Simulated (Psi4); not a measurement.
## Single-point calculation of GaH₅S

System: GaH₅S, SMILES [SH2+][GaH3-].
Method: MP2/def2-SVPD, RHF (Psi4 1.11).

The geometry comes from this level: PBE0-D4/def2-TZVP.

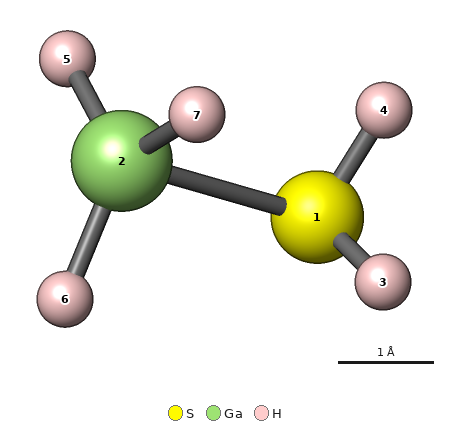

The structure (ball-and-stick view, seen at a tilt; atoms are numbered from 1 in the order of the input). Sticks mark near contacts.

**Input file (run.py)**
```python
import psi4

psi4.set_memory(1600000000)
psi4.set_num_threads(1)
psi4.core.set_output_file('gah5s.out', False)

molecule = psi4.geometry("""
0 1
S     -0.794500    -1.301600     0.079900
Ga     0.181600     1.099400    -0.113700
H     -0.081600    -1.698200     1.147200
H      0.042100    -1.903600    -0.781700
H     -0.401300     1.363700    -1.552200
H     -0.587500     1.657800     1.141400
H      1.702400     0.714400     0.033400
symmetry c1
""")

psi4.set_options({
    'basis': 'def2-SVPD',
    'reference': 'rhf',
    'scf_type': 'df',
    'num_frozen_docc': 14,
    'guess': 'modhuckel',
})

energy_value = psi4.energy("mp2", molecule=molecule)
print('E =', round(energy_value, 9))
for k, v in sorted(psi4.core.scalar_variables().items()):
    print(f'{k:45s} {v:18.10f}')
```

Launched with:
```bash
python run.py
```

**Log**
```
=> Loading Basis Set <=

    Name: DEF2-SVPD
    Role: ORBITAL
    Keyword: BASIS

         ---------------------------------------------------------
                                   SCF
                              RHF Reference
                        1 Threads,   1525 MiB Core
         ---------------------------------------------------------

  ==> Geometry <==

    Molecular point group: c1
    Full point group: C1

    Geometry (in Angstrom), charge = 0, multiplicity = 1:

       Center              X                  Y                   Z               Mass
    ------------   -----------------  -----------------  -----------------  -----------------
         S           -0.679284560024    -1.625350450909     0.129875682157    31.972071174400
         GA           0.296815439976     0.775649549091    -0.063724317843    68.925573500000
         H            0.033615439976    -2.021950450909     1.197175682157     1.007825032230
         H            0.157315439976    -2.227350450909    -0.731724317843     1.007825032230
         H           -0.286084560024     1.039949549091    -1.502224317843     1.007825032230
         H           -0.472284560024     1.334049549091     1.191375682157     1.007825032230
         H            1.817615439976     0.390649549091     0.083375682157     1.007825032230

  Running in c1 symmetry.

  Rotational constants: A =      1.54878  B =      0.10312  C =      0.10290 [cm^-1]
  Rotational constants: A =  46431.29421  B =   3091.56772  C =   3084.81899 [MHz]
  Nuclear repulsion =  165.267785444049139

  Charge       = 0
  Multiplicity = 1
  Electrons    = 52
  Nalpha       = 26
  Nbeta        = 26

  ==> Algorithm <==

  SCF Algorithm Type is DF.
  DIIS enabled.
  MOM disabled.
  Fractional occupation disabled.
  Guess Type is MODHUCKEL.
  Energy threshold   = 1.00e-08
  Density threshold  = 1.00e-08
  Integral threshold = 1.00e-12

  ==> Primary Basis <==

  Basis Set: DEF2-SVPD
    Blend: DEF2-SVPD
    Number of shells: 45
    Number of basis functions: 105
    Number of Cartesian functions: 111
    Spherical Harmonics?: true
    Max angular momentum: 2

   => Loading Basis Set <=

    Name: (DEF2-SVPD AUX)
    Role: JKFIT
    Keyword: DF_BASIS_SCF

  ==> Integral Setup <==

  DFHelper Memory: AOs need 0.044 GiB; user supplied 1.118 GiB.
  SCF_SUBTYPE=INCORE selected. In-core MEM_DF algorithm will be used.
  Using in-core AOs.

  ==> MemDFJK: Density-Fitted J/K Matrices <==

    J tasked:                   Yes
    K tasked:                   Yes
    wK tasked:                   No
    Memory [MiB]:              1144
    Algorithm:                 Core
    Schwarz Cutoff:           1E-12
    Mask sparsity (%):       0.5986
    Fitting Condition:        1E-10

   => Auxiliary Basis Set <=

  Basis Set: (DEF2-SVPD AUX)
    Blend: DEF2-UNIVERSAL-JKFIT
    Number of shells: 128
    Number of basis functions: 484
    Number of Cartesian functions: 626
    Spherical Harmonics?: true
    Max angular momentum: 5

  Minimum eigenvalue in the overlap matrix is 1.3393320379E-03.
  Reciprocal condition number of the overlap matrix is 1.9388115113E-04.
    Using symmetric orthogonalization.

  ==> Pre-Iterations <==

   -------------------------------------------------------
    Irrep   Nso     Nmo     Nalpha   Nbeta   Ndocc  Nsocc
   -------------------------------------------------------
     A        105     105      26      26      26       0
   -------------------------------------------------------
    Total     105     105      26      26      26       0
   -------------------------------------------------------

  ==> Iterations <==

                           Total Energy        Delta E     RMS |[F,P]|

   @DF-RHF iter   1: -2321.92703840303966   -2.32193e+03   2.21775e-02 DIIS/ADIIS
   @DF-RHF iter   2: -2322.80020474878165   -8.73166e-01   1.45767e-02 DIIS/ADIIS
   @DF-RHF iter   3: -2323.26131259191334   -4.61108e-01   3.71828e-03 DIIS/ADIIS
   @DF-RHF iter   4: -2323.29553998739266   -3.42274e-02   3.28724e-04 DIIS/ADIIS
   @DF-RHF iter   5: -2323.29706933775833   -1.52935e-03   1.04474e-04 DIIS/ADIIS
   @DF-RHF iter   6: -2323.29725693544106   -1.87598e-04   2.45711e-05 DIIS
   @DF-RHF iter   7: -2323.29726785715684   -1.09217e-05   5.66144e-06 DIIS
   @DF-RHF iter   8: -2323.29726843905246   -5.81896e-07   1.41807e-06 DIIS
   @DF-RHF iter   9: -2323.29726847832490   -3.92724e-08   3.23008e-07 DIIS
   @DF-RHF iter  10: -2323.29726848067548   -2.35059e-09   7.73476e-08 DIIS
   @DF-RHF iter  11: -2323.29726848082510   -1.49612e-10   1.34831e-08 DIIS
   @DF-RHF iter  12: -2323.29726848082464    4.54747e-13   4.04027e-09 DIIS
  Energy and wave function converged.

  ==> Post-Iterations <==

    Orbital Energies [Eh]
    ---------------------

    Doubly Occupied:

       1A   -378.757864     2A    -91.995097     3A    -48.125997
       4A    -42.468027     5A    -42.465030     6A    -42.465011
       7A     -9.026150     8A     -6.713940     9A     -6.713023
      10A     -6.711356    11A     -6.363516    12A     -4.462088
      13A     -4.455783    14A     -4.455776    15A     -1.175008
      16A     -1.168197    17A     -1.168064    18A     -1.163708
      19A     -1.163606    20A     -1.034562    21A     -0.636615
      22A     -0.601291    23A     -0.542107    24A     -0.434592
      25A     -0.404142    26A     -0.402182

    Virtual:

      27A      0.052685    28A      0.067941    29A      0.089973
      30A      0.095775    31A      0.098686    32A      0.106590
      33A      0.129563    34A      0.146255    35A      0.146986
      36A      0.166815    37A      0.168805    38A      0.200105
      39A      0.215684    40A      0.223181    41A      0.232568
      42A      0.250179    43A      0.288479    44A      0.307827
      45A      0.311938    46A      0.318583    47A      0.327055
      48A      0.327937    49A      0.355841    50A      0.359755
      51A      0.365869    52A      0.392396    53A      0.409784
      54A      0.413381    55A      0.414159    56A      0.433103
      57A      0.443968    58A      0.472228    59A      0.519415
      60A      0.521849    61A      0.539877    62A      0.542730
      63A      0.558580    64A      0.651562    65A      0.659649
      66A      0.714297    67A      0.769924    68A      0.771519
      69A      0.788945    70A      0.814755    71A      0.824369
      72A      0.893021    73A      0.902982    74A      0.980623
      75A      1.028927    76A      1.045644    77A      1.064061
      78A      1.171048    79A      1.253574    80A      1.262566
      81A      1.267402    82A      1.297248    83A      1.368484
      84A      1.429333    85A      1.433257    86A      1.831665
      87A      1.909409    88A      1.924281    89A      1.968088
      90A      2.016351    91A      2.059960    92A      2.071844
      93A      2.074803    94A      2.087057    95A      2.100226
      96A      2.150241    97A      2.249577    98A      2.252141
      99A      2.502801   100A      2.567715   101A      2.579458
     102A      2.593638   103A      2.784046   104A      2.908973
     105A      2.912092

    Final Occupation by Irrep:
              A
    DOCC [    26 ]
    NA   [    26 ]
    NB   [    26 ]

  @DF-RHF Final Energy: -2323.29726848082464

   => Energetics <=

    Nuclear Repulsion Energy =            165.2677854440491387
    One-Electron Energy =               -3566.9846455244842218
    Two-Electron Energy =                1078.4195915996106123
    Total Energy =                      -2323.2972684808246413

Computation Completed

Properties will be evaluated at   0.000000,   0.000000,   0.000000 [a0]

Properties computed using the SCF density matrix

 Multipole Moments:

 ------------------------------------------------------------------------------------
     Multipole            Electronic (a.u.)      Nuclear  (a.u.)        Total (a.u.)
 ------------------------------------------------------------------------------------

 L = 1.  Multiply by 2.5417464519 to convert [e a0] to [Debye]
 Dipole X            :          0.7875217           -0.7881993           -0.0006777
 Dipole Y            :          5.2257929           -6.5103398           -1.2845469
 Dipole Z            :         -0.5062618            0.6435188            0.1372570
 Magnitude           :                                                    1.2918594

 ------------------------------------------------------------------------------------

	total time  =          2 seconds =       0.03 minutes

  //>>>>>>>>>>>>>>>>>>>>>>>>>>>>>>>>>>>//
  //               DFMP2               //
  //<<<<<<<<<<<<<<<<<<<<<<<<<<<<<<<<<<<//

   => Loading Basis Set <=

    Name: (DEF2-SVPD AUX)
    Role: RIFIT
    Keyword: DF_BASIS_MP2

	 --------------------------------------------------------
	                          DF-MP2
	      2nd-Order Density-Fitted Moller-Plesset Theory
	              RMP2 Wavefunction,   1 Threads

	 --------------------------------------------------------

   => Auxiliary Basis Set <=

  Basis Set: (DEF2-SVPD AUX)
    Blend: DEF2-SVPD-RI
    Number of shells: 106
    Number of basis functions: 336
    Number of Cartesian functions: 402
    Spherical Harmonics?: true
    Max angular momentum: 4

	 --------------------------------------------------------
	                 NBF =   105, NAUX =   336
	 --------------------------------------------------------
	   CLASS    FOCC     OCC    AOCC    AVIR     VIR    FVIR
	   PAIRS      14      26      12      79      79       0
	 --------------------------------------------------------

	-----------------------------------------------------------
	 ==================> DF-MP2 Energies <====================
	-----------------------------------------------------------
	 Reference Energy          =   -2323.2972684808246413 [Eh]
	 Singles Energy            =      -0.0000000000000000 [Eh]
	 Same-Spin Energy          =      -0.1002371795605443 [Eh]
	 Opposite-Spin Energy      =      -0.2947268091368982 [Eh]
	 Correlation Energy        =      -0.3949639886974425 [Eh]
	 Total Energy              =   -2323.6922324695219686 [Eh]
	-----------------------------------------------------------
	 ================> DF-SCS-MP2 Energies <==================
	-----------------------------------------------------------
	 SCS Same-Spin Scale       =       0.3333333333333333 [-]
	 SCS Opposite-Spin Scale   =       1.2000000000000000 [-]
	 SCS Same-Spin Energy      =      -0.0334123931868481 [Eh]
	 SCS Opposite-Spin Energy  =      -0.3536721709642778 [Eh]
	 SCS Correlation Energy    =      -0.3870845641511259 [Eh]
	 SCS Total Energy          =   -2323.6843530449759783 [Eh]
	-----------------------------------------------------------

	total time  =          0 seconds =       0.00 minutes
```

**Standard output**
```
E = -2323.69223247
CURRENT CORRELATION ENERGY                         -0.3949639887
CURRENT ENERGY                                  -2323.6922324695
CURRENT REFERENCE ENERGY                        -2323.2972684808
CUSTOM SCS-MP2 CORRELATION ENERGY                  -0.3870845642
CUSTOM SCS-MP2 TOTAL ENERGY                     -2323.6843530450
DD SOLVATION ENERGY                                 0.0000000000
HF KINETIC ENERGY                                2322.7350731138
HF POTENTIAL ENERGY                             -4646.0323415946
HF TOTAL ENERGY                                 -2323.2972684808
HF VIRIAL RATIO                                     2.0002420402
MP2 CORRELATION ENERGY                             -0.3949639887
MP2 DOUBLES ENERGY                                 -0.3949639887
MP2 OPPOSITE-SPIN CORRELATION ENERGY               -0.2947268091
MP2 SAME-SPIN CORRELATION ENERGY                   -0.1002371796
MP2 SINGLES ENERGY                                 -0.0000000000
MP2 TOTAL ENERGY                                -2323.6922324695
NUCLEAR REPULSION ENERGY                          165.2677854440
ONE-ELECTRON ENERGY                             -3566.9846455245
PCM POLARIZATION ENERGY                             0.0000000000
PE ENERGY                                           0.0000000000
SCF ITERATION ENERGY                            -2323.2972684808
SCF ITERATIONS                                     12.0000000000
SCF TOTAL ENERGY                                -2323.2972684808
SCS-MP2 CORRELATION ENERGY                         -0.3870845642
SCS-MP2 TOTAL ENERGY                            -2323.6843530450
TWO-ELECTRON ENERGY                              1078.4195915996
```

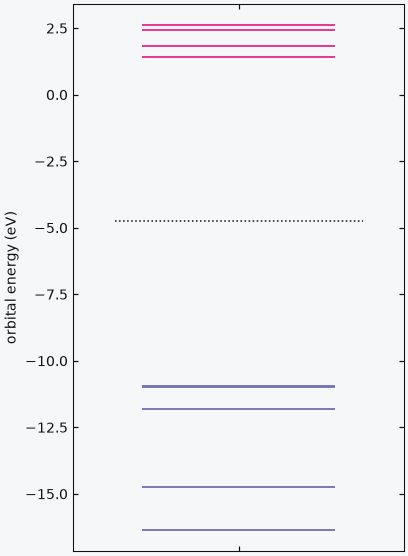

Orbital energies near the frontier (SCF reference); the dotted line parts filled from empty levels, and levels within 0.02 eV of each other stand side by side. Highest filled −10.94 eV, lowest empty 1.43 eV, 12.37 eV apart.

**Summary**

| quantity | value |
| --- | --- |
| outcome | converged |
| total energy | −2323.692232 hartree |
| SCF energy | −2323.297268 hartree |
| MP2 energy | −2323.692232 hartree |
| correlation energy | −0.394964 hartree |
| basis functions | 105 |
| HOMO of the SCF reference | −10.94 eV |
| LUMO of the SCF reference | 1.43 eV |
| hardware | 1 thread of Intel Xeon @ 2.90GHz (Ice Lake), 192 GiB of memory available, shared host |
| wall time | 3.6 s |
| peak memory | 0.24 GiB |
